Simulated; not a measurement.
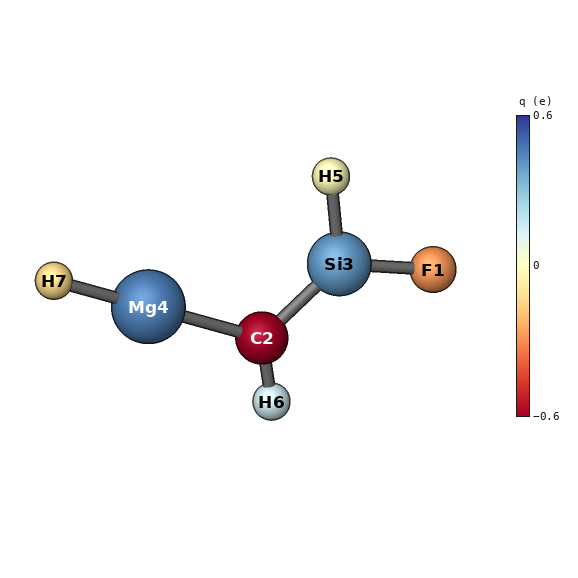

Atoms are coloured by their Mulliken charges. Computed geometry: PBE0-D4/def2-TZVP optimisation. No frequency run is at hand to confirm it as a minimum. Properties computed with RKS PBE0-D4/def2-TZVP.

List the Mulliken charges.

```tsv
atom	value (e)
F1	−0.28
C2	−0.59
Si3	0.39
Mg4	0.45
H5	−0.01
H6	0.16
H7	−0.12
```

Mulliken values depend strongly on the basis set and can even reverse the polarity of a bond.

Timing: the PBE0-D4/def2-TZVP run behind this (7 atoms in its input) took 37 s (wall time) on 2 threads of Intel Xeon Platinum 8259CL. The host was shared, so the time is rough. The program was a development build.
